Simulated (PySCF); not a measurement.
# C4H10BFN2 (SMILES CNB(F)NC1CC1): what the fields show

Input

```
{"job": {"kind": "uv", "xc": "CAM-B3LYP", "basis": "def2-SVPD", "nstates": 8, "ntriplets": 3}, "charge": 0, "multiplicity": 1}
C      3.443639     0.131145     0.498801
N      2.160206     0.324893    -0.138270
B      0.918902    -0.105044     0.354190
F      0.887441    -0.765719     1.530125
N     -0.294695     0.119248    -0.319532
C     -1.587339    -0.288849     0.124151
C     -2.785319     0.575559    -0.137131
C     -2.622858    -0.730508    -0.867259
H      3.917868     1.090829     0.725318
H      3.292327    -0.411998     1.427986
H      4.116296    -0.446702    -0.142209
H      2.216648     0.821166    -1.012313
H     -0.309032     0.608235    -1.199842
H     -1.531180    -0.809617     1.070159
H     -3.547059     0.649946     0.622998
H     -2.641699     1.486870    -0.698384
H     -2.370028    -0.691989    -1.916411
H     -3.272878    -1.551147    -0.607348
```

Command:

```sh
OMP_NUM_THREADS=1 python probes_run.py task.json out
```

Geometry: GFN2-xTB.

Level of theory: PySCF, CAM-B3LYP/def2-SVPD, SCF density, gas phase.

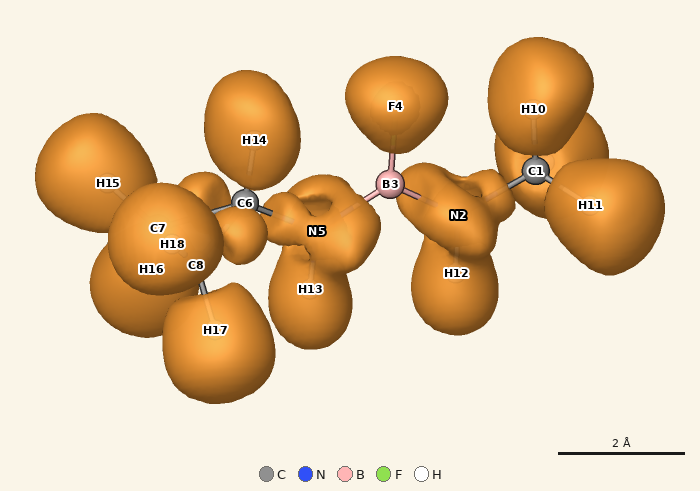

Figure 1. Isosurface of the electron localisation function at 0.75 (orange), seen at a tilt. Core shells and regions of very low density are left out.

Where are the electrons localised?

The ELF exceeds this value in three regions between bonded C–C atoms (shared pairs), eight regions around hydrogen nuclei, one region on F in which the atom's valence shell and bonds are merged and two joined regions spread over several atoms (H, N), in which their bonds and any lone pairs are merged. Profiles from the grid: B–F (1.35 Å): the ELF peaks at about 0.85 between the atoms; a shared but strongly polarised pair. B–N (1.40 Å): the ELF peaks at about 0.95 between the atoms (a short, strongly polar bond).

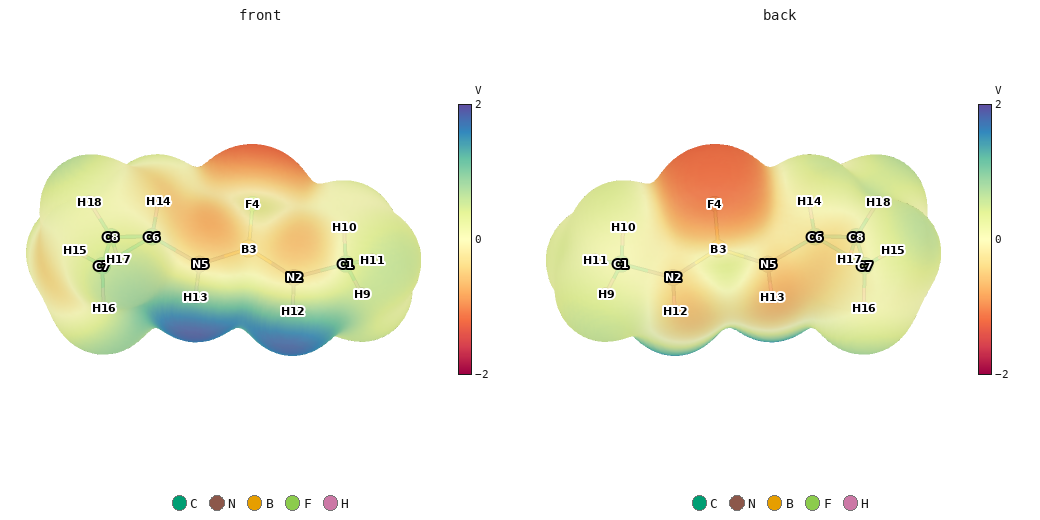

Figure 2. The molecular electrostatic potential painted on the density surface at 0.002 e/bohr³, seen from the front and from behind; the colour scale runs from red (negative) to blue (positive).

Describe the electrostatic potential map.

The most negative region (about −1.2 V) lies over F4, the most positive (about +1.8 V) over H12 and H13.

How polar is the molecule by this calculation?

Its dipole moment is 2.21 D.

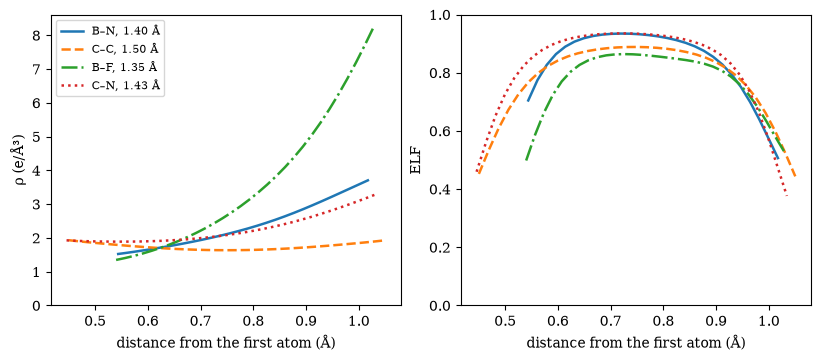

Figure 3. Electron density and electron localisation function along straight lines between neighbouring atoms. The curves leave out the atomic cores.

Compare the contacts.

B–N (1.40 Å): ρ at the midpoint is about 1.9 e/Å³; the ELF peaks at about 0.95 between the atoms; a short, strongly polar bond.
C–C (1.50 Å): ρ at the midpoint is about 1.6 e/Å³; the ELF peaks at about 0.90 between the atoms (a covalent bond).
B–F (1.35 Å): the density is about 2 e/Å³ at the midpoint; the ELF peaks at about 0.85 between the atoms, as expected for a shared but strongly polarised pair.
C–N (1.43 Å): the density is about 2 e/Å³ at the midpoint; the ELF peaks at about 0.95 between the atoms: a shared electron pair.

Run time: the TDDFT CAM-B3LYP/def2-SVPD run behind this (18 atoms in its input) needed 1.8 min of wall time on one thread of Arm Neoverse N1, with a peak memory of 1 GiB. The host was shared with other jobs, which can slow a run.
